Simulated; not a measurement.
# Structural relaxation of a frame of liquid 80GeO2-20CaO (mol %) from 3000 K (98 atoms), part 2 of 3

How does a frame of liquid 80GeO2-20CaO (mol %) from 3000 K (98 atoms) relax, and what do bonds, charges and levels look like afterwards?

Kohn-Sham DFT, RPBE, PAW (set soft_2), plane waves.

The cell: 28 Ge, 7 Ca and 63 O. The network of bonds at the start is that of the classical potential that made the cell. The Brillouin zone is sampled at Γ only, in a cell whose shortest periodic width is 11 Å.

So far. Step 2 (Single point at the start): The r.m.s. force component of 2.5 eV/Å and the pressure of 8.9 GPa set the starting point.

## (3) Relaxation

The atoms are relaxed in the fixed cell, aiming at the force tolerance of the input.

Contents of input.yaml:

```yaml
crystal:
  lattice:
    - [11.4603, 0.0, 0.0]
    - [0.0, 11.4603, 0.0]
    - [0.0, 0.0, 11.4603]
  atoms:
    [... the 98 atom lines of step 2 ...]
kpoints:
  mp_grid: { grid: [1, 1, 1] }
hamiltonian:
  xc: rpbe
scf:
  occupations: { method: fixed }
output:
  forces: true
relax:
  f_tol: 0.05
  max_steps: 200
```

On the command line:

```
$ dft run input.yaml --threads 4 --pin off --max-ram 8192MiB --backend cpu --events-out ev --progress --plain --runs-dir out
```

Numbers of over 12 decimals in the logs are rounded to 6 here.

The log of the run:

```text
[...]
Crystal: 98 atoms, lattice volume = 1505.178 Å³
Basis set: ecut = 420 eV, 29423 PW (Γ), exchange–correlation on 160×160×160 points (8 copies of the dense FFT grid, shifted against one another)
Bands: 518, of which v1, the nominal top of the filled ones, is band 420 counted from 1 (419 counted from 0)
Symmetry: 1 space group operations
[...]
k-points: 1
[...]
SCF iter   1: F=—  HF=-168996.177101 eV  |F-HF|=—  |Δ(HF+E_count)|=         —  Δρ=8.30e-3  dr2=1.63e0  ethr=1.77e-3  ⟨swp⟩=6.0  Hψ=1613  notcnv=0  defer=93
[...]
SCF iter  20: F=-168995.957788 eV  HF=-168995.957798 eV  |F-HF|=1.08e-5  |Δ(HF+E_count)|=   3.84e-6  Δρ=2.41e-5  dr2=1.27e-5  ethr=7.44e-9  ⟨swp⟩=2.0  Hψ=1137  notcnv=0
SCF 1 converged in 20 iterations: F = -168995.957788 eV  dr2 = 1.27e-5
[...]
relax step   1: F+E_penalty+E_count = -168995.95778751 eV  Δ(F+E_penalty+E_count) = +0.000e0 eV  max|allowed force component| = 9.709e0 eV/Å  Δτ_max = 0.0000 Å  (20 SCF iters, dr2 threshold 6.25e-5 eV, accepted)
[...]
relax step   2: F+E_penalty+E_count = -169013.84851977 eV  Δ(F+E_penalty+E_count) = -1.789e1 eV  max|allowed force component| = 4.684e0 eV/Å  Δτ_max = 0.1979 Å  (15 SCF iters, dr2 threshold 1.00e-4 eV, accepted)
[...]
relax step   3: F+E_penalty+E_count = -169025.48023767 eV  Δ(F+E_penalty+E_count) = -1.163e1 eV  max|allowed force component| = 1.412e0 eV/Å  Δτ_max = 0.1949 Å  (9 SCF iters, dr2 threshold 1.00e-4 eV, accepted)
relax step   4: F+E_penalty+E_count = -169029.53016448 eV  Δ(F+E_penalty+E_count) = -4.050e0 eV  max|allowed force component| = 1.049e0 eV/Å  Δτ_max = 0.1949 Å  (8 SCF iters, dr2 threshold 1.00e-4 eV, accepted)
relax step   5: F+E_penalty+E_count = -169031.68409657 eV  Δ(F+E_penalty+E_count) = -2.154e0 eV  max|allowed force component| = 7.432e-1 eV/Å  Δτ_max = 0.1968 Å  (8 SCF iters, dr2 threshold 1.00e-4 eV, accepted)
relax step   6: F+E_penalty+E_count = -169033.23987372 eV  Δ(F+E_penalty+E_count) = -1.556e0 eV  max|allowed force component| = 6.214e-1 eV/Å  Δτ_max = 0.1984 Å  (8 SCF iters, dr2 threshold 1.00e-4 eV, accepted)
relax step   7: F+E_penalty+E_count = -169034.56317252 eV  Δ(F+E_penalty+E_count) = -1.323e0 eV  max|allowed force component| = 5.690e-1 eV/Å  Δτ_max = 0.1984 Å  (8 SCF iters, dr2 threshold 1.00e-4 eV, accepted)
relax step   8: F+E_penalty+E_count = -169035.32544036 eV  Δ(F+E_penalty+E_count) = -7.623e-1 eV  max|allowed force component| = 4.770e-1 eV/Å  Δτ_max = 0.1952 Å  (7 SCF iters, dr2 threshold 1.00e-4 eV, accepted)
relax step   9: F+E_penalty+E_count = -169035.89718015 eV  Δ(F+E_penalty+E_count) = -5.717e-1 eV  max|allowed force component| = 3.679e-1 eV/Å  Δτ_max = 0.1962 Å  (7 SCF iters, dr2 threshold 1.00e-4 eV, accepted)
relax step  10: F+E_penalty+E_count = -169036.49103277 eV  Δ(F+E_penalty+E_count) = -5.939e-1 eV  max|allowed force component| = 3.729e-1 eV/Å  Δτ_max = 0.2000 Å  (7 SCF iters, dr2 threshold 8.06e-5 eV, accepted)
relax step  11: F+E_penalty+E_count = -169036.97016865 eV  Δ(F+E_penalty+E_count) = -4.791e-1 eV  max|allowed force component| = 5.688e-1 eV/Å  Δτ_max = 0.1979 Å  (8 SCF iters, dr2 threshold 8.27e-5 eV, accepted)
relax step  12: F+E_penalty+E_count = -169037.33157086 eV  Δ(F+E_penalty+E_count) = -3.614e-1 eV  max|allowed force component| = 4.972e-1 eV/Å  Δτ_max = 0.2000 Å  (6 SCF iters, dr2 threshold 1.00e-4 eV, accepted)
relax step  13: F+E_penalty+E_count = -169037.69297385 eV  Δ(F+E_penalty+E_count) = -3.614e-1 eV  max|allowed force component| = 3.212e-1 eV/Å  Δτ_max = 0.1918 Å  (6 SCF iters, dr2 threshold 1.00e-4 eV, accepted)
relax step  14: F+E_penalty+E_count = -169038.05487348 eV  Δ(F+E_penalty+E_count) = -3.619e-1 eV  max|allowed force component| = 4.071e-1 eV/Å  Δτ_max = 0.1954 Å  (7 SCF iters, dr2 threshold 4.30e-5 eV, accepted)
relax step  15: F+E_penalty+E_count = -169038.55332183 eV  Δ(F+E_penalty+E_count) = -4.984e-1 eV  max|allowed force component| = 4.031e-1 eV/Å  Δτ_max = 0.2000 Å  (8 SCF iters, dr2 threshold 6.92e-5 eV, accepted)
relax step  16: F+E_penalty+E_count = -169038.95832602 eV  Δ(F+E_penalty+E_count) = -4.050e-1 eV  max|allowed force component| = 4.247e-1 eV/Å  Δτ_max = 0.1949 Å  (8 SCF iters, dr2 threshold 1.00e-4 eV, accepted)
relax step  17: F+E_penalty+E_count = -169039.30326413 eV  Δ(F+E_penalty+E_count) = -3.449e-1 eV  max|allowed force component| = 4.583e-1 eV/Å  Δτ_max = 0.2000 Å  (7 SCF iters, dr2 threshold 1.00e-4 eV, accepted)
relax step  18: F+E_penalty+E_count = -169039.50242964 eV  Δ(F+E_penalty+E_count) = -1.992e-1 eV  max|allowed force component| = 8.906e-1 eV/Å  Δτ_max = 0.1956 Å  (7 SCF iters, dr2 threshold 1.00e-4 eV, accepted)
relax step  19: F+E_penalty+E_count = -169039.79202853 eV  Δ(F+E_penalty+E_count) = -2.896e-1 eV  max|allowed force component| = 2.827e-1 eV/Å  Δτ_max = 0.2000 Å  (7 SCF iters, dr2 threshold 1.00e-4 eV, accepted)
relax step  20: F+E_penalty+E_count = -169040.06397465 eV  Δ(F+E_penalty+E_count) = -2.719e-1 eV  max|allowed force component| = 3.170e-1 eV/Å  Δτ_max = 0.1959 Å  (9 SCF iters, dr2 threshold 8.05e-6 eV, accepted)
relax step  21: F+E_penalty+E_count = -169040.29570594 eV  Δ(F+E_penalty+E_count) = -2.317e-1 eV  max|allowed force component| = 3.664e-1 eV/Å  Δτ_max = 0.1957 Å  (8 SCF iters, dr2 threshold 1.01e-5 eV, accepted)
relax step  22: F+E_penalty+E_count = -169040.58282847 eV  Δ(F+E_penalty+E_count) = -2.871e-1 eV  max|allowed force component| = 3.909e-1 eV/Å  Δτ_max = 0.2000 Å  (8 SCF iters, dr2 threshold 1.00e-4 eV, accepted)
relax step  23: F+E_penalty+E_count = -169040.72917449 eV  Δ(F+E_penalty+E_count) = -1.463e-1 eV  max|allowed force component| = 3.834e-1 eV/Å  Δτ_max = 0.1961 Å  (8 SCF iters, dr2 threshold 1.00e-4 eV, accepted)
relax step  24: F+E_penalty+E_count = -169040.95421423 eV  Δ(F+E_penalty+E_count) = -2.250e-1 eV  max|allowed force component| = 2.494e-1 eV/Å  Δτ_max = 0.2000 Å  (8 SCF iters, dr2 threshold 1.00e-4 eV, accepted)
relax step  25: F+E_penalty+E_count = -169041.10374246 eV  Δ(F+E_penalty+E_count) = -1.495e-1 eV  max|allowed force component| = 3.707e-1 eV/Å  Δτ_max = 0.1945 Å  (8 SCF iters, dr2 threshold 2.63e-5 eV, accepted)
relax step  26: F+E_penalty+E_count = -169041.21897270 eV  Δ(F+E_penalty+E_count) = -1.152e-1 eV  max|allowed force component| = 4.193e-1 eV/Å  Δτ_max = 0.1113 Å  (7 SCF iters, dr2 threshold 5.81e-5 eV, accepted)
relax step  27: F+E_penalty+E_count = -169041.50130208 eV  Δ(F+E_penalty+E_count) = -2.823e-1 eV  max|allowed force component| = 3.775e-1 eV/Å  Δτ_max = 0.2000 Å  (8 SCF iters, dr2 threshold 1.00e-4 eV, accepted)
relax step  28: F+E_penalty+E_count = -169041.67554978 eV  Δ(F+E_penalty+E_count) = -1.742e-1 eV  max|allowed force component| = 3.268e-1 eV/Å  Δτ_max = 0.1948 Å  (7 SCF iters, dr2 threshold 1.00e-4 eV, accepted)
relax step  29: F+E_penalty+E_count = -169041.82892186 eV  Δ(F+E_penalty+E_count) = -1.534e-1 eV  max|allowed force component| = 1.674e-1 eV/Å  Δτ_max = 0.2000 Å  (7 SCF iters, dr2 threshold 8.00e-5 eV, accepted)
relax step  30: F+E_penalty+E_count = -169041.85498974 eV  Δ(F+E_penalty+E_count) = -2.607e-2 eV  max|allowed force component| = 2.548e-1 eV/Å  Δτ_max = 0.1681 Å  (8 SCF iters, dr2 threshold 7.35e-6 eV, accepted)
relax step  31: F+E_penalty+E_count = -169041.86379280 eV  Δ(F+E_penalty+E_count) = -8.803e-3 eV  max|allowed force component| = 2.035e-1 eV/Å  Δτ_max = 0.2000 Å  (7 SCF iters, dr2 threshold 1.70e-5 eV, accepted)
relax step  32: F+E_penalty+E_count = -169041.89096627 eV  Δ(F+E_penalty+E_count) = -2.717e-2 eV  max|allowed force component| = 1.049e-1 eV/Å  Δτ_max = 0.1207 Å  (7 SCF iters, dr2 threshold 2.64e-5 eV, accepted)
relax step  33: F+E_penalty+E_count = -169041.87936145 eV  Δ(F+E_penalty+E_count) = +1.160e-2 eV  max|allowed force component| = 1.138e-1 eV/Å  Δτ_max = 0.2000 Å  (9 SCF iters, dr2 threshold 2.93e-6 eV, rejected (line search))
[...]
relax step  34: F+E_penalty+E_count = -169041.89889401 eV  Δ(F+E_penalty+E_count) = -7.928e-3 eV  max|allowed force component| = 4.426e-2 eV/Å  Δτ_max = 0.0790 Å  (9 SCF iters, accepted)
SCF converged after 9 iterations
Free energy (F): -169041.898894 eV
[...]
Internal energy: -169041.898894 eV  (E = F + TS)
E sigma→0 (E₀):  -169041.898894 eV
Fermi energy:    4.587211 eV
[...]
--- Forces (eV/Å), atoms counted from 1 ---
  atom   1  Ge     0.00219336     0.00553484     0.01590491
  atom   2  Ge    -0.00210406     0.00586022     0.00310879
  atom   3  Ge     0.01813890     0.01425392    -0.02329336
  atom   4  Ge     0.01819786    -0.00193494    -0.01197136
  atom   5  Ge     0.00644715    -0.00958008    -0.00650819
  atom   6  Ge     0.03293217     0.03037660     0.00130653
  atom   7  Ge    -0.00497350     0.01810253    -0.00464315
  atom   8  Ge    -0.00094802     0.00272747    -0.00865486
  atom   9  Ge    -0.01601221    -0.01152154    -0.00571237
  atom  10  Ge     0.00863847     0.00975041    -0.04319589
  atom  11  Ge     0.01080444    -0.01616917    -0.00107127
  atom  12  Ge    -0.00082761     0.00262849     0.00149718
  atom  13  Ge    -0.01213364    -0.00648381    -0.00041931
  atom  14  Ge    -0.00027452     0.02538403    -0.00278451
[...]
atom  97  O      0.00635217     0.00751109     0.00997669
  atom  98  O      0.01336279     0.02695662     0.00763671
  max |Σ_I F_I| component: 1.56e-4 eV/Å
--- Relaxed structure (34 steps of the walk, 33 accepted, 0 SCFs on fresh bases) ---
  F+E_penalty+E_count = -169041.89889401 eV   max|allowed force component| = 4.426e-2 eV/Å
  atoms:
    - { symbol: Ge, position: [0.084377, 0.129591, 0.527160] }
    - { symbol: Ge, position: [0.561834, 0.096338, 0.059661] }
    - { symbol: Ge, position: [0.854493, -0.019130, 0.829922] }
    - { symbol: Ge, position: [0.701611, 1.024920, 0.362109] }
[...]
- { symbol: O, position: [0.562795, 0.816228, 0.602318] }
```

It took 11 min on 4 threads of Arm Neoverse V1, shared host; peak memory 2.2 GiB.

Relaxation path (22 of 34):

```
step  energy less that of the first step (eV)  largest force component (eV/Å)
   1                                   0.0000                          9.7089
   3                                 -29.5224                          1.4121
   4                                 -33.5724                          1.0494
   6                                 -37.2821                          0.6214
   7                                 -38.6054                          0.5690
   9                                 -39.9394                          0.3679
  10                                 -40.5332                          0.3729
  12                                 -41.3738                          0.4972
  14                                 -42.0971                          0.4071
  15                                 -42.5955                          0.4031
  17                                 -43.3455                          0.4583
  18                                 -43.5446                          0.8906
  20                                 -44.1062                          0.3170
  21                                 -44.3379                          0.3664
  23                                 -44.7714                          0.3834
  25                                 -45.1460                          0.3707
  26                                 -45.2612                          0.4193
  28                                 -45.7178                          0.3268
  29                                 -45.8711                          0.1674
  31                                 -45.9060                          0.2035
  32                                 -45.9332                          0.1049
  34                                 -45.9411                          0.0443
```

Relaxation step 33 was tried and not accepted.

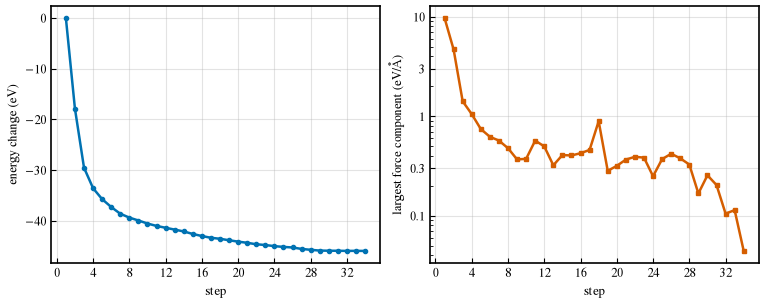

Energy and largest force along the relaxation.

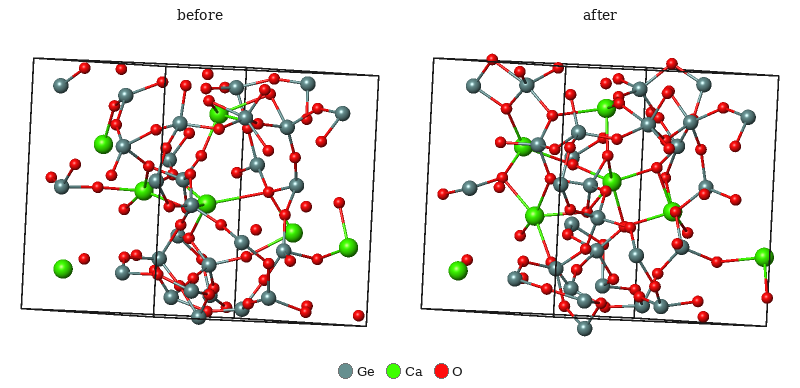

The structure before and after the relaxation, drawn at the same scale. Bonds to atoms that aren't drawn are left out.

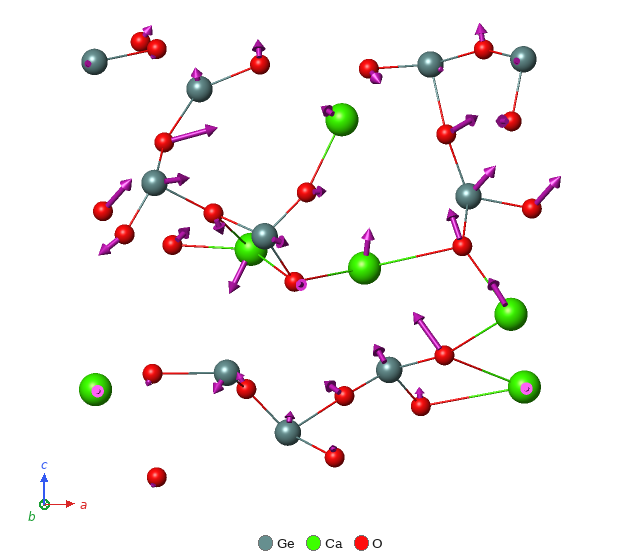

Displacements in the relaxation, scaled; the longest in the cell stands for 1.78 Å. Drawn is a slice 4 Å thick, seen along the normal of the ac plane. Bonds to atoms that aren't drawn are left out.

The atoms that moved most (Å):

```
atom      dx      dy      dz  length
 O85   1.652  -0.431   0.491   1.777
 O58  -0.943   0.513   1.323   1.703
 O75   0.841  -0.740   1.064   1.545
 O97   1.041  -1.062  -0.067   1.488
Ca31  -0.533   1.009   0.913   1.461
 O80  -0.419  -0.436  -1.205   1.348
 O68   1.010   0.744   0.491   1.347
Ca29  -0.600  -0.269  -1.166   1.339
```

The relaxation changed the energy by -469 meV/atom, and atoms moved by 0.81 Å r.m.s., 1.8 Å at most.

## (4) Local order after relaxation

Bonds before and after, by the cutoffs listed below:

```
pair  bonds before  bonds after  mean before (Å)  mean after (Å)  spread before (Å)  spread after (Å)
O-Ge           113          116            1.789           1.810              0.126             0.068
O-Ca            27           34            2.474           2.384              0.204             0.124
```

Density 3.67 g/cm³, 15.36 Å³ an atom.

g(r), total and by pair (bins of 0.2 Å):

```
r (Å)  total   O-O   O-Ge  O-Ca  Ge-Ge  Ge-Ca  Ca-Ca
 1.60   0.04  0.00   0.12  0.00   0.00   0.00   0.00
 1.80   4.11  0.00  11.18  0.00   0.00   0.00   0.00
 2.00   0.26  0.00   0.70  0.00   0.00   0.00   0.00
 2.20   0.30  0.00   0.07  2.96   0.00   0.00   0.00
 2.40   0.43  0.10   0.00  4.24   0.00   0.00   0.00
 2.60   0.44  0.87   0.00  0.83   0.00   0.00   0.00
 2.80   1.29  2.82   0.22  0.35   0.18   0.00   0.00
 3.00   1.56  3.23   0.15  0.76   0.68   0.99   0.00
 3.20   1.04  1.10   0.52  0.14   3.59   2.08   0.00
 3.40   0.80  0.65   0.56  0.46   2.76   1.06   2.08
 3.60   0.70  0.60   0.94  0.20   0.47   1.17   0.00
 3.80   0.97  0.81   1.18  0.47   0.11   2.75   6.92
 4.00   1.06  0.75   1.48  0.93   0.76   1.36   0.00
 4.20   1.06  0.68   1.57  1.08   0.77   0.70   1.44
 4.40   1.19  0.64   1.75  1.34   1.42   0.79   2.50
 4.60   1.13  0.88   1.40  1.68   0.87   0.74   0.00
 4.80   1.01  0.94   0.92  1.83   0.93   0.66   2.15
 5.00   1.03  1.15   0.76  1.52   1.09   1.09   0.00
 5.20   0.89  1.13   0.72  0.65   0.96   0.45   0.00
 5.40   1.10  1.46   0.71  0.97   1.15   1.38   0.00
 5.60   0.91  1.03   0.78  0.47   1.36   0.97   1.53
```

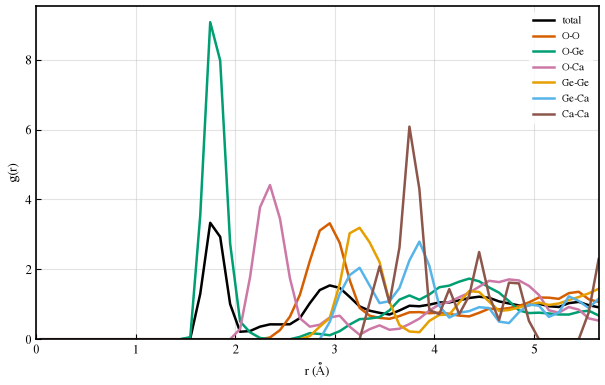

Pair distribution functions, lightly smoothed.

Bonds by pair of elements; cutoffs follow the first minimum of g(r), held within bounds set by covalent radii, and pairs that aren't listed don't count as bonded:

```
pair A-B  cutoff (Å)  bonds  mean length (Å)  spread (Å)  shortest (Å)  B about A  A about B
    O-Ge        2.27    116             1.81       0.068          1.68       1.84       4.14
    O-Ca        2.83     34             2.38       0.124          2.13       0.54       4.86
```

How many atoms have how many bonded neighbours:

```
element  mean   2   3   4  5  6
     Ca  4.86   0   0   2  4  1
     Ge  4.14   0   0  24  4  0
      O  2.38  39  24   0  0  0
```

Bond angles, per cent of each kind in bins of 5°:

```
angle (°)  O-Ge-O  O-Ca-O  Ge-O-Ge  Ca-O-Ge
    60–65     0.0     1.5      0.0      0.0
    65–70     0.0     9.0      0.0      0.0
    70–75     0.0     3.0      0.0      0.0
    75–80     0.5     4.5      0.0      0.0
    80–85     2.2    14.9      0.0      2.0
    85–90     3.8     7.5      0.0      0.0
    90–95     6.0     1.5      0.0      8.2
   95–100     7.6     1.5      3.7     14.3
  100–105    17.4     9.0      0.0     16.3
  105–110    18.5     9.0      3.7      2.0
  110–115    19.6     6.0      9.3      6.1
  115–120    13.0     1.5      9.3      8.2
  120–125     6.0     7.5     13.0      8.2
  125–130     1.6     4.5      9.3      8.2
  130–135     0.5     1.5     14.8      6.1
  135–140     1.1     4.5     11.1      6.1
  140–145     0.0     6.0     13.0      2.0
  145–150     0.0     3.0      5.6      8.2
  150–155     0.0     0.0      5.6      0.0
  155–160     0.0     3.0      1.8      2.0
  160–165     0.0     1.5      0.0      0.0
  165–170     1.1     0.0      0.0      0.0
  170–175     1.1     0.0      0.0      2.0
```

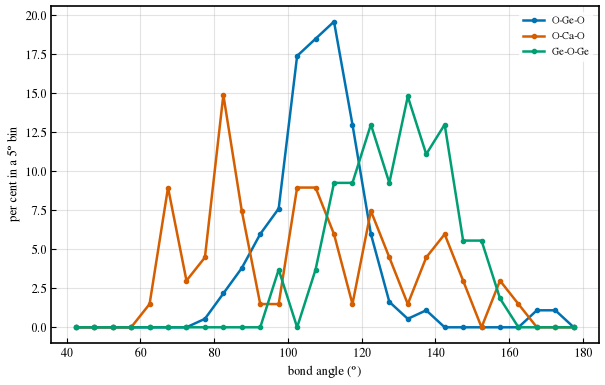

Distributions of the most common bond angles.

Bond angles (no mean is given where the spread exceeds 20°):

```
  angle  count  mean (°)  spread (°)
 O-Ge-O    184       109          14
 O-Ca-O     67         -           -
Ge-O-Ge     54       130        13.5
Ca-O-Ge     49         -           -
Ca-O-Ca      8       110        12.2
```

Oxygen atoms by the number of network formers (Si, P, Ge, B, Al, As, Ga) bound to them:

```
network formers bound to O  O atoms  per cent
                         0        0         0
                         1       11      17.5
                         2       51        81
                         3        1       1.6
```

Network units: each former by its oxygen neighbours and how many of them bridge to another former:

```
former  O neighbours  bridging O  atoms
    Ge             4           2      2
    Ge             4           3      5
    Ge             4           4     17
    Ge             5           4      2
    Ge             5           5      2
```

Bond length by coordination (bonds to H left out):

```
element  coordination  atoms  mean bond length (Å)
     Ca             4      2                  2.35
     Ca             5      4                  2.39
     Ca             6      1                  2.42
     Ge             4     24                  1.79
     Ge             5      4                  1.89
      O             2     39                  1.81
      O             3     24                  2.08
```

Rings of the network by King's shortest-path rule, up to 12 atoms, one path for each pair of neighbours; H, halogens, alkali and alkaline-earth atoms are left out, and the last column divides by all other atoms, bonded or not:

```
ring size (atoms)  rings  per network atom
                4      1             0.011
                6      3             0.033
                8      4             0.044
               10     12             0.132
               12     14             0.154
```

First main peaks of g(r), for some of the pairs, lie near 2.9 Å (O-O), 1.8 Å (O-Ge), 2.4 Å (O-Ca) and 3.2 Å (Ge-Ge). By these cutoffs 57 % of Ca atoms have 5, 86 % of Ge atoms have 4 and 62 % of O atoms have 2 bonded neighbours. The O-Ge-O angle averages 109° with a spread of 14°. 81 % of the oxygens bridge two formers (Ge) and 18 % are non-bridging; 2 % join three. The commonest Ge unit has 4 oxygens, 4 of them shared with other formers (17 of 28 atoms). Rings of 12 atoms are the most common (41 % of those counted); sizes run from 4 to 12, where the search stops.

(Continued in part 3 of 3.)

[Logs are printed without paths, hosts, clocks, repeated set-up lines and the standing remarks that a program may print on its own settings, such as how far it seeks lower states.]

[Hosts, paths, dates, database ids (printed as entryN), source tags and the programs' standing remarks are cut or masked in the printed files.]
